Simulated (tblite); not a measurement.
## Geometry relaxation of C5H5FOSi (part 1 of 2)

C5H5FOSi, computed with GFN2-xTB geometry optimisation, gas phase (tblite 0.8.0).

It belongs to a series of runs on one base structure; here: H on C replaced by CHO.

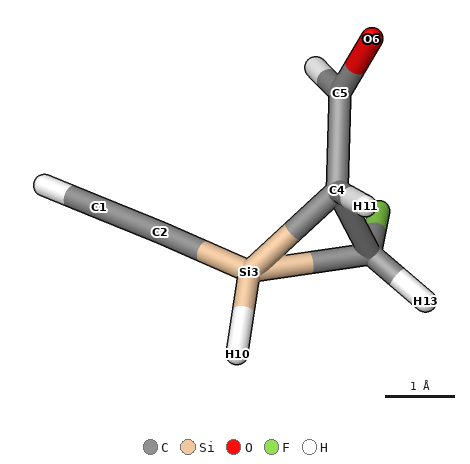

The starting structure (stick view, seen at a tilt; atoms are numbered from 1 in the order of the input). Bond lengths as drawn: C–C 1.22 to 1.53 Å, C–F 1.40 Å, C–H 1.08 to 1.12 Å, C–O 1.24 Å, C–Si 1.78 to 1.86 Å and H–Si 1.46 Å.

### Summary

```tsv
quantity	value
outcome	converged
total energy	−642.8869 eV
hardware	1 CPU thread, shared host
wall time	0.78 s
peak memory	0.18 GiB
```

### Input
```
{"job": {"kind": "relax", "xc": "GFN2-xTB", "basis": "xTB"}, "charge": 0, "multiplicity": 1}
C      2.826800    -0.099300     1.037400
C      1.959100    -0.179900     0.180800
Si     0.716700    -0.323700    -1.090300
C     -0.935700     0.441800    -0.841500
C     -1.325300     1.172300     0.379700
O     -2.140400     2.092200     0.238900
C     -0.917000    -1.078700    -0.634200
F     -0.993900    -1.485000     0.702100
H      3.588300    -0.029200     1.793700
H      1.096300    -0.579400    -2.472700
H     -1.433900     0.790800    -1.777800
H     -0.930700     0.937200     1.355300
H     -1.514900    -1.658500    -1.334200
```

The first line tells a small driver script what to run in tblite; the rest is the geometry in Å.

Launch command:
```bash
OMP_NUM_THREADS=1 python <driver script> task.json out
```

### What the program printed
```
step      E/eV     max force
  0    -642.40762    3.572
  1    -642.47327    5.655
  2    -642.62506    2.723
  3    -642.66934    2.629
  4    -642.73131    0.687
  5    -642.76536    0.666
  6    -642.78300    0.440
  7    -642.78992    0.224
  8    -642.79484    0.260
  9    -642.80107    0.354
 10    -642.80683    0.296
 11    -642.81364    0.309
 12    -642.82088    0.241
 13    -642.82821    0.254
 14    -642.83437    0.215
 15    -642.83899    0.193
 16    -642.84274    0.178
 17    -642.84638    0.191
 18    -642.84992    0.191
 19    -642.85392    0.200
 20    -642.85906    0.207
 21    -642.86449    0.201
 22    -642.86859    0.173
 23    -642.87087    0.096
 24    -642.87193    0.107
 25    -642.87265    0.135
 26    -642.87332    0.073
 27    -642.87395    0.081
 28    -642.87475    0.091
 29    -642.87535    0.085
 30    -642.87606    0.081
 31    -642.87657    0.072
 32    -642.87701    0.061
 33    -642.87751    0.065
 34    -642.87814    0.079
 35    -642.87879    0.096
 36    -642.87939    0.094
 37    -642.87995    0.075
 38    -642.88055    0.066
 39    -642.88123    0.074
 40    -642.88183    0.076
 41    -642.88223    0.053
 42    -642.88252    0.058
 43    -642.88280    0.052
 44    -642.88303    0.042
 45    -642.88317    0.046
 46    -642.88328    0.043
 47    -642.88339    0.035
 48    -642.88360    0.045
 49    -642.88376    0.052
 50    -642.88394    0.039
 51    -642.88407    0.044
 52    -642.88420    0.047
 53    -642.88436    0.042
 54    -642.88454    0.046
 55    -642.88473    0.040
 56    -642.88490    0.063
 57    -642.88508    0.076
 58    -642.88528    0.069
 59    -642.88546    0.049
 60    -642.88559    0.026
 61    -642.88569    0.025
 62    -642.88580    0.035
 63    -642.88592    0.039
 64    -642.88602    0.034
 65    -642.88612    0.032
 66    -642.88627    0.036
 67    -642.88648    0.045
 68    -642.88670    0.046
 69    -642.88683    0.033
 70    -642.88687    0.018
 71    -642.88690    0.013
 72    -642.88692    0.013
 73    -642.88694    0.011
 74    -642.88694    0.006
```

### Trajectory as extended XYZ (Å, eV, eV/Å), 17 of the 75 frames kept, from step=0 to step=74
```
13
Properties=species:S:1:pos:R:3:forces:R:3 step=0 energy=-642.40762
C     2.8268   -0.0993    1.0374   -0.6450  -0.0630  -0.6520
C     1.9591   -0.1799    0.1808    2.2170   0.2420   2.2450
Si    0.7167   -0.3237   -1.0903    1.2970  -0.5930  -1.5930
C    -0.9357    0.4418   -0.8415   -1.3830   0.5910   0.4420
C    -1.3253    1.1723    0.3797   -1.9390   2.2630  -1.9690
O    -2.1404    2.0922    0.2389    1.1920  -1.0700   0.8120
C    -0.9170   -1.0787   -0.6342    0.0710  -0.6960   0.3570
F    -0.9939   -1.4850    0.7021   -0.5060   0.0500  -0.9830
H     3.5883   -0.0292    1.7937   -0.6080  -0.0480  -0.5780
H     1.0963   -0.5794   -2.4727    0.0640   0.1250   0.0500
H    -1.4339    0.7908   -1.7778    0.0710  -0.2220   1.0350
H    -0.9307    0.9372    1.3553    0.3150  -0.4320   0.2150
H    -1.5149   -1.6585   -1.3342   -0.1460  -0.1460   0.6200
13
Properties=species:S:1:pos:R:3:forces:R:3 step=5 energy=-642.76536
C     2.8433   -0.0981    1.0510    0.0770   0.0040   0.0460
C     1.9899   -0.1759    0.2087    0.0630  -0.0010  -0.0190
Si    0.7623   -0.3436   -1.1220   -0.0040   0.0190  -0.0920
C    -0.9619    0.4346   -0.8236    0.0660   0.1250   0.0470
C    -1.3610    1.2234    0.3423    0.2570  -0.3640   0.0270
O    -2.1454    2.1279    0.2751   -0.2500   0.6130   0.0740
C    -0.8914   -1.0909   -0.6378    0.0450  -0.0210  -0.0030
F    -1.0329   -1.4954    0.6604   -0.1990  -0.1790  -0.0120
H     3.5812   -0.0286    1.7910    0.1030   0.0270   0.1610
H     1.1131   -0.5734   -2.5019    0.1490   0.0860  -0.1550
H    -1.4486    0.7778   -1.7321   -0.2120  -0.1290   0.0660
H    -0.9246    0.9164    1.3190   -0.0160  -0.0560  -0.2580
H    -1.5283   -1.6737   -1.2926   -0.0790  -0.1240   0.1180
13
Properties=species:S:1:pos:R:3:forces:R:3 step=9 energy=-642.80107
C     2.8564   -0.0973    1.0586   -0.0090   0.0030  -0.0180
C     2.0071   -0.1756    0.2077    0.0460   0.0020  -0.0510
Si    0.7684   -0.3422   -1.1343   -0.0070   0.0050   0.0940
C    -0.9624    0.4420   -0.8236   -0.1640  -0.1350  -0.0480
C    -1.3687    1.2337    0.3353   -0.0510   0.2430  -0.0530
O    -2.1314    2.1719    0.2923    0.3030  -0.1800  -0.0300
C    -0.8888   -1.0948   -0.6349   -0.0380   0.0070   0.0250
F    -1.0656   -1.5244    0.6541    0.0080   0.0080   0.0000
H     3.5908   -0.0243    1.8121   -0.0900   0.0010  -0.0510
H     1.1404   -0.5548   -2.5249    0.0490   0.1080   0.1140
H    -1.4875    0.7545   -1.7206   -0.0930  -0.0680  -0.0500
H    -0.9248    0.9018    1.2875    0.0000  -0.0510   0.1020
H    -1.5384   -1.6900   -1.2721    0.0460   0.0560  -0.0340
13
Properties=species:S:1:pos:R:3:forces:R:3 step=14 energy=-642.83437
C     2.8613   -0.0945    1.0541   -0.0510   0.0150  -0.0080
C     2.0370   -0.1725    0.1800   -0.1200   0.0430   0.0470
Si    0.7497   -0.3318   -1.1145   -0.0740   0.0240  -0.0370
C    -1.0183    0.4137   -0.8371    0.0880   0.0430   0.0800
C    -1.3388    1.2430    0.3211   -0.0700  -0.1850   0.0420
O    -2.0285    2.2308    0.2873    0.0840   0.1950  -0.0340
C    -0.9028   -1.1054   -0.6202    0.0350  -0.1040  -0.0480
F    -1.0975   -1.5535    0.6591    0.0180   0.0670   0.0140
H     3.5735   -0.0177    1.8245    0.0290  -0.0050  -0.0170
H     1.1925   -0.4794   -2.4896   -0.0440   0.0330   0.0310
H    -1.5759    0.6924   -1.7310    0.0610   0.0010   0.1240
H    -0.9259    0.8702    1.2812    0.0350   0.0140  -0.1070
H    -1.5307   -1.6949   -1.2775    0.0090  -0.1400  -0.0860
13
Properties=species:S:1:pos:R:3:forces:R:3 step=18 energy=-642.84992
C     2.8508   -0.0894    1.0511   -0.0130   0.0190   0.0380
C     2.0212   -0.1605    0.1818   -0.0820   0.0370   0.1040
Si    0.7334   -0.3233   -1.1074    0.0490   0.0050  -0.0120
C    -1.0352    0.3957   -0.8285   -0.0900  -0.0510  -0.0360
C    -1.3408    1.2355    0.3204    0.0830   0.1700  -0.0260
O    -1.9563    2.2747    0.2766    0.1110  -0.1090  -0.0130
C    -0.9052   -1.1274   -0.6259   -0.0610   0.0530   0.0090
F    -1.1036   -1.5511    0.6606    0.0130  -0.1010  -0.0260
H     3.5674   -0.0168    1.8186    0.0160  -0.0020  -0.0330
H     1.2025   -0.4404   -2.4699   -0.0330   0.0100  -0.1110
H    -1.5974    0.6711   -1.7134    0.0000   0.0670  -0.0780
H    -0.9205    0.8566    1.2678   -0.0400  -0.0230   0.1130
H    -1.5206   -1.7242   -1.2946    0.0460  -0.0740   0.0700
13
Properties=species:S:1:pos:R:3:forces:R:3 step=23 energy=-642.87087
C     2.8245   -0.0734    1.0585   -0.0270   0.0090   0.0000
C     1.9598   -0.1266    0.2222   -0.0220   0.0000  -0.0030
Si    0.7108   -0.3094   -1.1053   -0.0050  -0.0220   0.0010
C    -1.0839    0.3630   -0.8275    0.0820   0.0320  -0.0390
C    -1.2995    1.2392    0.3153   -0.0270  -0.0780  -0.0190
O    -1.8036    2.3349    0.2517    0.0510   0.0270   0.0170
C    -0.9208   -1.1498   -0.6301    0.0880  -0.0120   0.0210
F    -1.1070   -1.5876    0.6544    0.0220  -0.0480  -0.0090
H     3.5674   -0.0150    1.8017   -0.0200   0.0160   0.0010
H     1.2007   -0.3712   -2.4705   -0.0720  -0.0100   0.0280
H    -1.6351    0.6599   -1.7136   -0.0190  -0.0020   0.0160
H    -0.9301    0.8327    1.2775   -0.0310   0.0000  -0.0400
H    -1.4876   -1.7962   -1.2969   -0.0200   0.0870   0.0270
13
Properties=species:S:1:pos:R:3:forces:R:3 step=28 energy=-642.87475
C     2.8155   -0.0683    1.0617    0.0000   0.0090   0.0100
C     1.9474   -0.1212    0.2297    0.0180   0.0010  -0.0110
Si    0.7121   -0.3102   -1.1052   -0.0130  -0.0180  -0.0210
C    -1.0768    0.3615   -0.8320   -0.0620   0.0050   0.0670
C    -1.2947    1.2359    0.3108    0.0420   0.0260   0.0190
O    -1.7722    2.3443    0.2497    0.0240  -0.0320  -0.0100
C    -0.9131   -1.1532   -0.6268   -0.0050   0.0190  -0.0170
F    -1.0993   -1.6031    0.6539    0.0230   0.0260  -0.0200
H     3.5620   -0.0099    1.8000   -0.0020   0.0210   0.0390
H     1.1835   -0.3665   -2.4730   -0.0140  -0.0200  -0.0380
H    -1.6411    0.6572   -1.7110    0.0320  -0.0320   0.0050
H    -0.9394    0.8222    1.2743   -0.0300  -0.0270  -0.0130
H    -1.4881   -1.7883   -1.2949   -0.0120   0.0220  -0.0100
13
Properties=species:S:1:pos:R:3:forces:R:3 step=32 energy=-642.87701
C     2.8076   -0.0612    1.0670   -0.0050   0.0100  -0.0030
C     1.9420   -0.1164    0.2318    0.0220  -0.0100  -0.0290
Si    0.7109   -0.3114   -1.1086    0.0140   0.0030  -0.0100
C    -1.0812    0.3570   -0.8256    0.0260  -0.0130  -0.0310
C    -1.2831    1.2361    0.3112   -0.0250  -0.0320   0.0180
O    -1.7344    2.3545    0.2454    0.0140   0.0460   0.0290
C    -0.9127   -1.1536   -0.6267    0.0010  -0.0160  -0.0190
F    -1.0866   -1.6115    0.6519   -0.0030   0.0070  -0.0090
H     3.5533    0.0005    1.8071   -0.0330   0.0190   0.0160
H     1.1663   -0.3643   -2.4828   -0.0020  -0.0160  -0.0130
H    -1.6421    0.6453   -1.7074    0.0060   0.0190  -0.0180
H    -0.9523    0.8043    1.2734    0.0000   0.0170   0.0590
H    -1.4921   -1.7787   -1.2994   -0.0160  -0.0340   0.0110
13
Properties=species:S:1:pos:R:3:forces:R:3 step=37 energy=-642.87995
C     2.7985   -0.0503    1.0710   -0.0160   0.0060  -0.0150
C     1.9510   -0.1202    0.2184    0.0010  -0.0120  -0.0370
Si    0.7179   -0.3169   -1.1211   -0.0340  -0.0210  -0.0140
C    -1.0698    0.3580   -0.8226   -0.0070   0.0260   0.0280
C    -1.2811    1.2318    0.3219    0.0280   0.0300  -0.0120
O    -1.7112    2.3598    0.2563    0.0260  -0.0700   0.0080
C    -0.9094   -1.1552   -0.6358   -0.0040   0.0120   0.0180
F    -1.0694   -1.6115    0.6457   -0.0070  -0.0110  -0.0010
H     3.5296    0.0217    1.8248   -0.0270   0.0160   0.0060
H     1.1415   -0.3862   -2.5062    0.0220   0.0030   0.0230
H    -1.6240    0.6494   -1.7092    0.0140   0.0380   0.0380
H    -0.9706    0.7957    1.2923   -0.0240  -0.0040  -0.0580
H    -1.5075   -1.7755   -1.2982    0.0280  -0.0110   0.0150
```

Hardware used: one thread of Arm Neoverse N1. The machine was shared with other jobs.
